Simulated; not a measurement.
System: CmCl₃, space group P1, 8 atoms in the cell, a distorted cell.

```xyz
8
Lattice="3.7538 6.4779 -0.0368 -3.5233 6.3448 -0.0946 0.0328 -0.0431 4.3389" Properties=species:S:1:pos:R:3 pbc="T T T"
Cm    0.1817    4.2832    0.9253
Cm    0.0870    8.4326    3.2655
Cl   -1.7903    8.3129    1.1187
Cl   -0.7238    2.4482    3.1140
Cl    1.3709    6.9900    1.0212
Cl    2.0173    4.3033    3.1323
Cl    1.0925   10.2805    0.8714
Cl   -1.1246    5.8044    3.2373
```

Level of theory: DFT with PBE, PAW plane waves, spin-polarised, 3×3×4 k mesh, 420 eV cutoff.

Predict the main features of the density of states.

There is a gap; over the k points computed it is 2.46 eV. By projected weight, the top eV of the valence band is Cl 3p (75 %) and Cm 5f (20 %); the bottom eV of the conduction band is Cm 5f almost alone. The gap is of charge-transfer type, from anion p to metal f states. The upper group of valence states starts about 3.9 eV under the valence-band top (which lies at −1.3 eV on this axis), with a gap beneath it; it holds about 50 electrons a cell. Over the range shown, the centre of the Cm 5f weight lies 0.7 eV below the Fermi level, and about 50 % of the shell is filled.

The run may have settled in a state above the lowest, so this need not be the ground state. The atoms aren't at rest in this cell (largest force 1.0 eV/Å), so the relaxed material can differ. Spin-orbit coupling is left out, which matters for Cm.

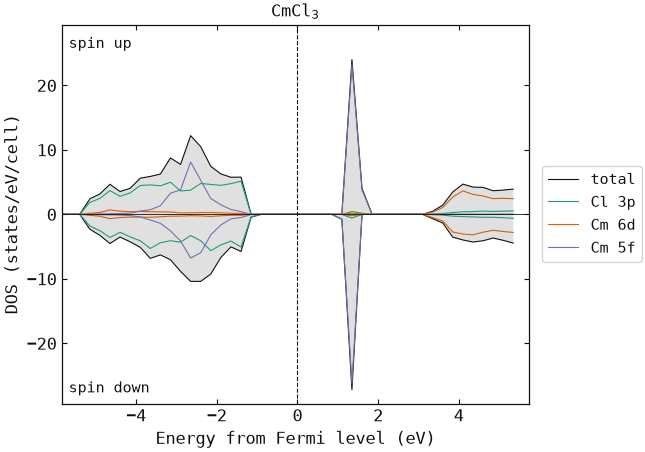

Density of states. Energies are counted from the Fermi level. The partial curves are projected on Löwdin-orthogonalised atomic shells. Spin-down states are drawn negative.

The run behind this (8 atoms in its input) took 85 s of wall time on one thread (processor not recorded). The program was a development build.
